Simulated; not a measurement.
Run report: SrNi₃, single-point calculation (part 1 of 3)

SrNi₃ (Pm-3m, 8 atoms in the cell), computed with DFT PBE, scalar-relativistic, plane waves, PAW, spin-polarised.

The structure was built on a prototype by a generator; it need not be a known phase. It belongs to a series of runs on one base structure; here: antiferromagnetic, doubled cell, propagation vector (0, 0, 1/2).

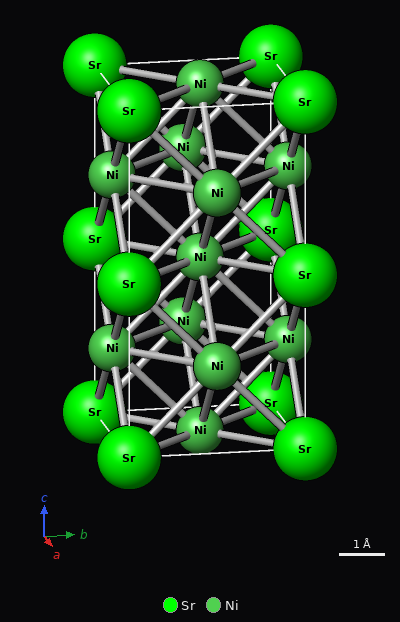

*The structure (ball-and-stick view of the cell of the calculation, seen slightly off an axis). An atom can appear more than once, as a periodic image.*

### Summary

| quantity | value |
| --- | --- |
| outcome | converged |
| space group (tolerance 0.01 Å) | Pm-3m (221) |
| electrons treated | 128 |
| free energy | −42123.0494 eV |
| Fermi energy | 13.079 eV |
| gap on the k-point mesh | none (metallic) |
| net moment of the cell | 0.00 μB |
| integrated absolute moment | 0.64 μB |
| pressure | −0.15 GPa |
| largest force (length of the vector) | under 0.001 eV/Å |
| hardware | 2 threads of Arm Neoverse V2, 24 GiB of memory available, shared host |
| wall time | 4.7 min (CPU time 9.4 min) |
| peak memory | 0.9 GiB |

### Notes

Notes on the run: the search outside the symmetry group is no proof of a minimum.

### Input file
```yaml
crystal:
  lattice:
    - [3.9946464758, 0.0, 0.0]
    - [0.0, 3.9946464758, 0.0]
    - [0.0, 0.0, 7.9892929516]
  atoms:
    - { symbol: Sr, position: [0.0, 0.0, 0.0] }
    - { symbol: Ni, position: [0.0, 0.5, 0.25], spin: 0.8 }
    - { symbol: Ni, position: [0.5, 0.5, 0.0], spin: 0.8 }
    - { symbol: Ni, position: [0.5, 0.0, 0.25], spin: 0.8 }
    - { symbol: Sr, position: [0.0, 0.0, 0.5] }
    - { symbol: Ni, position: [0.0, 0.5, 0.75], spin: -0.8 }
    - { symbol: Ni, position: [0.5, 0.5, 0.5], spin: -0.8 }
    - { symbol: Ni, position: [0.5, 0.0, 0.75], spin: -0.8 }
basis:
  ecutwfc: 420
  ecutrho_ratio: 4
kpoints:
  mp_grid: { grid: [8, 8, 4] }
hamiltonian:
  xc: pbe
scf:
  occupations: { method: gaussian, width: 0.05 }
output:
  forces: true
  stress: true
  eigenvalues: true
  populations: true
  write_density: true
  write_potential: true
  elf: true
  volumetric_format: npy
magnetization:
  spin_polarized: true
```

Launched with:
```bash
dft run input.yaml --threads 2 --pin off --max-ram 2662MiB --backend cpu --events-out ev --progress --plain --runs-dir out
```

### What the program printed
```
Engine: dft, aarch64-unknown-linux-gnu
Pseudopotentials: kind: paw
Pseudopotential: Sr, paw, valence charge 10, recommended cutoff 420 eV (normal), Sr.paw
Pseudopotential: Ni, paw, valence charge 18, recommended cutoff 420 eV (normal), Ni.paw
Functional definition: PBE
  parameter kappa = 0.804
  parameter beta = 0.06672455060314922
  exchange = pbe_x(kappa = kappa, mu = beta*pi^2/3)
  correlation = pbe_c(beta = beta)
Crystal: 8 atoms, lattice volume = 127.487 Å³
Basis set: ecut = 420 eV, 2475 PW (Γ), exchange–correlation on 54×54×108 points (8 copies of the dense FFT grid, shifted against one another)
Bands: 80, of which v1, the nominal top of the filled ones, is band 64 counted from 1 (63 counted from 0)
Symmetry: 8 space group operations
Space group: P4mm (ITA 99), of the structure as read, at distance tolerance 5.0e-5 Å
Magnetic group: BNS 99.168 (UNI 828), of the structure as read, at distance tolerance 5.0e-5 Å
k-points: 45 of 256 (time reversal used)
Non-local potential: Sr, projectors of the file, l = 0: 3, l = 1: 2, l = 2: 2
Non-local potential: Ni, projectors of the file, l = 0: 3, l = 1: 2, l = 2: 3, l = 3: 1
PAW form: soft (Blöchl's): semilocal exchange-correlation on the pseudo side does not see the compensation charge
PAW one-centre angular grid: Sr, 110 points (default); XC on 64 Gauss nodes
PAW one-centre angular grid: Ni, 590 points (default); XC on 64 Gauss nodes
Initial density: superposition of atomic densities (chi_scale 0.1, normalization cell, long waves kept (reshape's long-wave potential 0.00 eV rms))
Starting moments: Σ|m| = 4.8 μB on 6 of 8 sites
Starting magnetic order: antiferromagnet; a translation exchanges its spin sublattices: spin-degenerate at every k-point
Initial wavefunctions: pseudopotential atomic-orbital guess
Functional: x = pbe(κ = 0.804, μ = 0.2195149727645171), c = pbe(β = 0.06672455060314922)
SCF iter   1: F=—  HF=-42122.410384 eV  |F-HF|=—  |Δ(HF+E_count)|=         —  Δρ=7.57e-2 (↑7.57e-2 ↓7.57e-2)  dr2=1.97e1  dr2_m=1.10e0  M=0.000 μB ∫|m|=2.967 μB  β_m=0.30  ethr=3.10e-3  ⟨swp⟩=6.1  Hψ=14551  notcnv=0  defer=113
Mixer restart at iter 1: flushing history
preconditioner: auto → Kerker (q_TF=auto, 2.730 Å⁻¹)  [metal: Δε(μ)=0.008 eV  Ē_g=7.507 eV  σ=0.050 eV  W_gap=0.08  n_scr=46 (ndim 8)  ℏωp=28.7 eV  f_vac=0.000  D(μ)=16.27/eV (n_scr^D=240)]
spin=Collinear: Kerker preconditioning applied to the charge; magnetization (m = ρ↑ − ρ↓) channel mixes plain (no charge-response kernel on spin).
SCF iter   2: F=—  HF=-42116.303143 eV  |F-HF|=—  |Δ(HF+E_count)|=    6.11e0  Δρ=3.52e-2 (↑3.52e-2 ↓3.52e-2)  dr2=1.61e0  dr2_m=8.04e-1  M=0.000 μB ∫|m|=2.651 μB  β_m=0.29  ethr=3.10e-3  ⟨swp⟩=3.4  Hψ=7350  notcnv=0  defer=309
SCF iter   3: F=—  HF=-42118.300783 eV  |F-HF|=—  |Δ(HF+E_count)|=    2.00e0  Δρ=2.88e-2 (↑2.88e-2 ↓2.88e-2)  dr2=8.87e-1  dr2_m=6.72e-1  M=0.000 μB ∫|m|=2.404 μB  β_m=0.14  ethr=1.26e-3  ⟨swp⟩=2.1  Hψ=5755  notcnv=0  defer=313
SCF iter   4: F=—  HF=-42119.816962 eV  |F-HF|=—  |Δ(HF+E_count)|=    1.52e0  Δρ=2.58e-2 (↑2.58e-2 ↓2.58e-2)  dr2=6.90e-1  dr2_m=5.29e-1  M=0.000 μB ∫|m|=2.164 μB  β_m=0.29  ethr=6.93e-4  ⟨swp⟩=2.0  Hψ=3971  notcnv=0  defer=313
SCF iter   5: F=—  HF=-42122.538015 eV  |F-HF|=—  |Δ(HF+E_count)|=    2.72e0  Δρ=1.25e-2 (↑1.25e-2 ↓1.25e-2)  dr2=9.43e-2  dr2_m=1.61e-1  M=0.000 μB ∫|m|=1.568 μB  β_m=0.74  ethr=5.39e-4  ⟨swp⟩=3.0  Hψ=6814  notcnv=0  defer=313
SCF iter   6: F=—  HF=-42123.050639 eV  |F-HF|=—  |Δ(HF+E_count)|=   5.13e-1  Δρ=4.79e-3 (↑4.79e-3 ↓4.79e-3)  dr2=2.92e-2  dr2_m=1.47e-2  M=0.000 μB ∫|m|=0.989 μB  β_m=0.87  ethr=7.36e-5  ⟨swp⟩=2.4  Hψ=7045  notcnv=0  defer=335
SCF iter   7: F=—  HF=-42123.058001 eV  |F-HF|=—  |Δ(HF+E_count)|=   7.36e-3  Δρ=5.05e-3 (↑5.05e-3 ↓5.05e-3)  dr2=5.98e-2  dr2_m=6.55e-3  M=0.000 μB ∫|m|=0.915 μB  β_m=0.84  ethr=2.28e-5  ⟨swp⟩=2.0  Hψ=6685  notcnv=0  defer=335
SCF iter   8: F=—  HF=-42123.049148 eV  |F-HF|=—  |Δ(HF+E_count)|=   8.85e-3  Δρ=2.08e-3 (↑2.08e-3 ↓2.08e-3)  dr2=2.76e-3  dr2_m=3.95e-3  M=0.000 μB ∫|m|=0.834 μB  β_m=0.92  ethr=2.28e-5  ⟨swp⟩=2.0  Hψ=6596  notcnv=0  defer=335
SCF iter   9: F=—  HF=-42123.050480 eV  |F-HF|=—  |Δ(HF+E_count)|=   1.33e-3  Δρ=1.98e-3 (↑1.98e-3 ↓1.98e-3)  dr2=7.65e-3  dr2_m=1.86e-3  M=0.000 μB ∫|m|=0.753 μB  β_m=0.92  ethr=2.15e-6  ⟨swp⟩=2.0  Hψ=5099  notcnv=0  defer=335
SCF iter  10: F=—  HF=-42123.049766 eV  |F-HF|=—  |Δ(HF+E_count)|=   7.14e-4  Δρ=9.41e-4 (↑9.41e-4 ↓9.41e-4)  dr2=2.79e-3  dr2_m=1.50e-4  M=0.000 μB ∫|m|=0.683 μB  β_m=0.93  ethr=2.15e-6  ⟨swp⟩=2.0  Hψ=5006  notcnv=0  defer=335
SCF iter  11: F=—  HF=-42123.049431 eV  |F-HF|=—  |Δ(HF+E_count)|=   3.35e-4  Δρ=4.08e-4 (↑4.08e-4 ↓4.08e-4)  dr2=3.94e-4  dr2_m=6.32e-5  M=0.000 μB ∫|m|=0.662 μB  β_m=0.96  ethr=2.15e-6  ⟨swp⟩=1.3  Hψ=3706  notcnv=0  defer=335
SCF iter  12: F=—  HF=-42123.049381 eV  |F-HF|=—  |Δ(HF+E_count)|=   5.06e-5  Δρ=2.22e-4 (↑2.22e-4 ↓2.22e-4)  dr2=1.25e-4  dr2_m=1.36e-5  M=0.000 μB ∫|m|=0.648 μB  β_m=0.98  ethr=3.08e-7  ⟨swp⟩=2.0  Hψ=5797  notcnv=0  defer=335
SCF iter  13: F=—  HF=-42123.049379 eV  |F-HF|=—  |Δ(HF+E_count)|=   1.67e-6  Δρ=8.92e-5 (↑8.92e-5 ↓8.92e-5)  dr2=1.96e-5  dr2_m=3.56e-6  M=0.000 μB ∫|m|=0.643 μB  β_m=0.99  ethr=9.75e-8  ⟨swp⟩=2.0  Hψ=4792  notcnv=0  defer=335
SCF iter  14: F=—  HF=-42123.049381 eV  |F-HF|=—  |Δ(HF+E_count)|=   2.31e-6  Δρ=4.87e-5 (↑4.87e-5 ↓4.87e-5)  dr2=9.07e-6  dr2_m=2.36e-7  M=0.000 μB ∫|m|=0.639 μB  β_m=1.00  ethr=1.53e-8  ⟨swp⟩=2.0  Hψ=5017  notcnv=0  defer=335
SCF iter  15: F=—  HF=-42123.049381 eV  |F-HF|=—  |Δ(HF+E_count)|=   1.84e-8  Δρ=3.50e-5 (↑3.50e-5 ↓3.50e-5)  dr2=5.01e-6  dr2_m=2.04e-8  M=0.000 μB ∫|m|=0.638 μB  β_m=0.88  ethr=7.09e-9  ⟨swp⟩=1.0  Hψ=3613  notcnv=0  defer=335
SCF iter  16: F=—  HF=-42123.049381 eV  |F-HF|=—  |Δ(HF+E_count)|=   6.30e-7  Δρ=6.17e-6 (↑6.17e-6 ↓6.17e-6)  dr2=2.68e-8  dr2_m=3.61e-8  M=0.000 μB ∫|m|=0.638 μB  β_m=0.84  ethr=3.91e-9  ⟨swp⟩=2.0  Hψ=4346  notcnv=0  defer=335
SCF iter  17: F=—  HF=-42123.049381 eV  |F-HF|=—  |Δ(HF+E_count)|=   7.36e-9  Δρ=3.69e-6 (↑3.69e-6 ↓3.69e-6)  dr2=2.14e-8  dr2_m=8.62e-9  M=0.000 μB ∫|m|=0.638 μB  β_m=0.92  ethr=2.09e-11  ⟨swp⟩=2.0  Hψ=6238  notcnv=0  defer=335
SCF iter  18: F=—  HF=-42123.049381 eV  |F-HF|=—  |Δ(HF+E_count)|=   2.56e-9  Δρ=1.03e-6 (↑1.03e-6 ↓1.03e-6)  dr2=3.10e-9  dr2_m=1.79e-10  M=0.000 μB ∫|m|=0.638 μB  β_m=0.96  ethr=1.67e-11  ⟨swp⟩=2.0  Hψ=5050  notcnv=0  defer=335
SCF iter  19: F=-42123.049381 eV  HF=-42123.049381 eV  |F-HF|=2.32e-9  |Δ(HF+E_count)|=  2.91e-10  Δρ=7.49e-7 (↑7.49e-7 ↓7.49e-7)  dr2=2.34e-9  dr2_m=1.08e-11  M=0.000 μB ∫|m|=0.638 μB  ethr=2.42e-12  ⟨swp⟩=12.4  Hψ=24840  notcnv=0
SCF 1 converged in 19 iterations: F = -42123.049381 eV  dr2 = 2.34e-9
  greatest PAW one-centre occupation: 1.001 electrons in one spin orbital (limit 2), on the Ni atom at site 5 (counted from 0), in its partial waves of l = 1
Initial density: read from a saved state, or passed on in memory by an earlier SCF of this step, an earlier step, the calling program or the single point that the run made first
Starting moments: Σ|m| = 4.8 μB on 6 of 8 sites; this step starts from the density that it was given
Initial wavefunctions: those read from a saved state, or passed on in memory by an earlier step or the calling program
the translation (0, 0, 0.5) carries every atom to within crystal.symmetry.tolerance of an atom of its element with the starting moment reversed, but both spin channels are solved: the run starts from a saved state that isn't shown to keep it, or this solve from the single point that its walk made first
iter 1 solved again at ethr=1.83e-12 eV; its pass at ethr=7.81e-7 eV (dr2=2.34e-9 eV) is discarded
SCF iter   1: F=—  HF=-42123.049381 eV  |F-HF|=—  |Δ(HF+E_count)|=         —  Δρ=7.49e-7 (↑7.49e-7 ↓7.49e-7)  dr2=2.34e-9  dr2_m=1.08e-11  M=0.000 μB ∫|m|=0.638 μB  ethr=1.83e-12  ⟨swp⟩=1.0  Hψ=27536  notcnv=0
preconditioner: auto → Kerker (q_TF=auto, 2.730 Å⁻¹)  [metal: Δε(μ)=0.003 eV  Ē_g=7.947 eV  σ=0.050 eV  W_gap=0.03  n_scr=46 (ndim 8)  ℏωp=28.7 eV  f_vac=0.000  D(μ)=22.70/eV (n_scr^D=394)]
spin=Collinear: Kerker preconditioning applied to the charge; magnetization (m = ρ↑ − ρ↓) channel mixes plain (no charge-response kernel on spin).
SCF iter   2: F=—  HF=-42123.049381 eV  |F-HF|=—  |Δ(HF+E_count)|=   4.59e-8  Δρ=1.51e-5 (↑1.51e-5 ↓1.51e-5)  dr2=1.04e-6  dr2_m=6.17e-10  M=-0.000 μB ∫|m|=0.638 μB  β_m=0.30  ethr=1.83e-12  ⟨swp⟩=4.1  Hψ=17506  notcnv=0
SCF iter   3: F=—  HF=-42123.049381 eV  |F-HF|=—  |Δ(HF+E_count)|=   1.27e-7  Δρ=3.01e-5 (↑3.01e-5 ↓3.01e-5)  dr2=3.73e-6  dr2_m=1.41e-9  M=0.000 μB ∫|m|=0.638 μB  β_m=0.20  ethr=1.83e-12  ⟨swp⟩=3.0  Hψ=16904  notcnv=0  recentre
SCF iter   4: F=-42123.049381 eV  HF=-42123.049381 eV  |F-HF|=2.00e-9  |Δ(HF+E_count)|=   1.73e-7  Δρ=4.20e-7 (↑4.20e-7 ↓4.20e-7)  dr2=2.17e-9  dr2_m=1.91e-11  M=0.000 μB ∫|m|=0.638 μB  ethr=1.83e-12  ⟨swp⟩=2.0  Hψ=23138  notcnv=0
SCF 2 converged in 4 iterations: F = -42123.049381 eV  dr2 = 2.17e-9
  greatest PAW one-centre occupation: 1.001 electrons in one spin orbital (limit 2), on the Ni atom at site 1 (counted from 0), in its partial waves of l = 1
Starting moments: Σ|m| = 12 μB on 6 of 8 sites
```
